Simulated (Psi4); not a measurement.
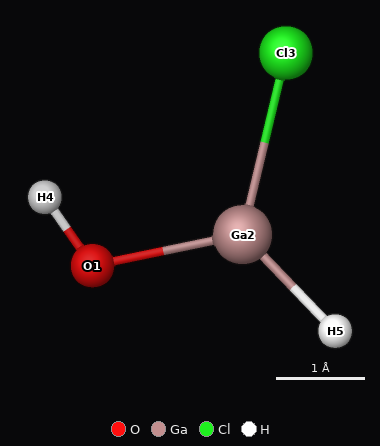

*The structure (ball-and-stick view, seen on its broad side; atoms are numbered from 1 in the order of the input). Sticks mark near contacts.*

Bond lengths as drawn: Cl–Ga 2.14 Å, Ga–H 1.54 Å, Ga–O 1.77 Å and H–O 0.96 Å.

# Run report: GaH2ClO, single-point calculation

System: GaH2ClO, multiplicity 3.
Method: MP3/def2-SVPD, UHF (Psi4 1.11).

The run did not end well. The geometry is that of the parent species in another charge or spin state. The geometry comes from this level: PBE0-D4/def2-TZVP.

### The input (run_ase.py)
```python
import numpy as np
from ase.calculators.psi4 import Psi4
from ase import Atoms

atoms = Atoms(['O', 'Ga', 'Cl', 'H', 'H'], positions=[
    [-1.152400, 0.516000, -0.496900],
    [0.470000, 0.208100, 0.146200],
    [0.927500, -1.856600, 0.504600],
    [-1.672300, -0.281800, -0.622300],
    [1.477200, 1.340600, 0.426900],
])
calc = Psi4(atoms=atoms, method='mp3', basis='def2-SVPD', memory='2200MB', num_threads=1, charge=0, multiplicity=3, label='calc', reference='uhf')
calc.psi4.set_options({'puream': True, 'e_convergence': 1e-09, 'd_convergence': 1e-08, 'scf_type': 'pk', 'num_frozen_docc': 15, 'maxiter': 100, 'mp_type': 'conv'})
atoms.calc = calc

print(f'energy: {atoms.get_potential_energy():.6f} eV')
```

Launch command:
```bash
python run_ase.py
```

### Output
```
=> Loading Basis Set <=

    Name: DEF2-SVPD
    Role: ORBITAL
    Keyword: BASIS

         ---------------------------------------------------------
                                   SCF
                              UHF Reference
                        1 Threads,   2098 MiB Core
         ---------------------------------------------------------

  ==> Geometry <==

    Molecular point group: c1
    Full point group: C1

    Geometry (in Angstrom), charge = 0, multiplicity = 3:

       Center              X                  Y                   Z               Mass
    ------------   -----------------  -----------------  -----------------  -----------------
         O           -1.531379267444     0.854454551066    -0.657495556295    15.994914619570
         GA           0.091020732556     0.546554551066    -0.014395556295    68.925573500000
         CL           0.548520732556    -1.518145448934     0.344004443705    34.968852682000
         H           -2.051279267444     0.056654551066    -0.782895556295     1.007825032230
         H            1.098220732556     1.679054551066     0.266304443705     1.007825032230

  Running in c1 symmetry.

  Rotational constants: A =      0.51299  B =      0.11340  C =      0.09287 [cm^-1]
  Rotational constants: A =  15379.12728  B =   3399.55593  C =   2784.12510 [MHz]
  Nuclear repulsion =  255.054728086578365

  Charge       = 0
  Multiplicity = 3
  Electrons    = 58
  Nalpha       = 30
  Nbeta        = 28

  ==> Algorithm <==

  SCF Algorithm Type is PK.
  DIIS enabled.
  MOM disabled.
  Fractional occupation disabled.
  Guess Type is SAD.
  Energy threshold   = 1.00e-09
  Density threshold  = 1.00e-08
  Integral threshold = 1.00e-12

  ==> Primary Basis <==

  Basis Set: DEF2-SVPD
    Blend: DEF2-SVPD
    Number of shells: 42
    Number of basis functions: 104
    Number of Cartesian functions: 112
    Spherical Harmonics?: true
    Max angular momentum: 2

  ==> Integral Setup <==

  Using in-core PK algorithm.
   Calculation information:
      Number of atoms:                   5
      Number of AO shells:              42
      Number of primitives:             80
      Number of atomic orbitals:       112
      Number of basis functions:       104

      Integral cutoff                 1.00e-12
      Number of threads:                 1

  Performing in-core PK
  Using 29817060 doubles for integral storage.
  We computed 382360 shell quartets total.
  Whereas there are 408156 unique shell quartets.

  ==> DiskJK: Disk-Based J/K Matrices <==

    J tasked:                  Yes
    K tasked:                  Yes
    wK tasked:                  No
    Memory [MiB]:             1573
    Schwarz Cutoff:          1E-12

  Minimum eigenvalue in the overlap matrix is 4.6229488846E-04.
  Reciprocal condition number of the overlap matrix is 7.1039377426E-05.
    Using symmetric orthogonalization.

  ==> Pre-Iterations <==

  SCF Guess: Superposition of Atomic Densities via on-the-fly atomic UHF (no occupation information).

   -------------------------
    Irrep   Nso     Nmo
   -------------------------
     A        104     104
   -------------------------
    Total     104     104
   -------------------------

  ==> Iterations <==

                        Total Energy        Delta E     RMS |[F,P]|

   @UHF iter SAD: -2453.90669048269501   -2.45391e+03   0.00000e+00
   @UHF iter   1: -2456.52910316118687   -2.62241e+00   2.29154e-02 ADIIS/DIIS
   @UHF iter   2: -2454.83286842197731    1.69623e+00   3.66563e-02 ADIIS/DIIS
   @UHF iter   3: -2458.15300053462624   -3.32013e+00   1.57852e-03 ADIIS/DIIS
   @UHF iter   4: -2458.17343488155893   -2.04343e-02   5.48437e-04 ADIIS/DIIS
   @UHF iter   5: -2458.17587516929871   -2.44029e-03   2.48225e-04 ADIIS/DIIS
   @UHF iter   6: -2458.17691679470636   -1.04163e-03   1.13281e-04 ADIIS/DIIS
   @UHF iter   7: -2458.17732633483911   -4.09540e-04   6.68348e-05 DIIS
   @UHF iter   8: -2458.17758497254454   -2.58638e-04   3.91993e-05 DIIS
   @UHF iter   9: -2458.17767512083628   -9.01483e-05   1.90729e-05 DIIS
[... 81 lines of further cycles ...]
   @UHF iter  91: -2458.17769556527310    1.29439e-08   1.51868e-06 DIIS
   @UHF iter  92: -2458.17769551435640    5.09167e-08   1.65945e-06 DIIS
   @UHF iter  93: -2458.17769555750965   -4.31532e-08   1.57799e-06 DIIS
   @UHF iter  94: -2458.17769554645156    1.10581e-08   1.16409e-06 DIIS
   @UHF iter  95: -2458.17769544198381    1.04468e-07   1.45221e-06 DIIS
   @UHF iter  96: -2458.17769567088271   -2.28899e-07   4.31079e-07 DIIS
   @UHF iter  97: -2458.17769564849687    2.23858e-08   4.76353e-07 DIIS
   @UHF iter  98: -2458.17769564152559    6.97128e-09   9.46573e-07 DIIS
   @UHF iter  99: -2458.17769564466062   -3.13503e-09   7.71161e-07 DIIS
   @UHF iter 100: -2458.17769569338452   -4.87239e-08   1.78932e-07 DIIS

PsiException: Could not converge SCF iterations in 100 iterations.

  Failed to converge.
```

### Standard output
```
psi4.driver.p4util.exceptions.SCFConvergenceError: Could not converge SCF iterations in 100 iterations.
```

### What the run reported

- outcome: not converged
- hardware: 1 thread of Intel Xeon @ 2.50GHz (Skylake/Cascade Lake), 32 GiB of memory available, shared host
- wall time: 15 s
- peak memory: 0.46 GiB

The run did not converge: “psi4.driver.p4util.exceptions.SCFConvergenceError: Could not converge SCF iterations in 100 iterations.” Its last values are not results.
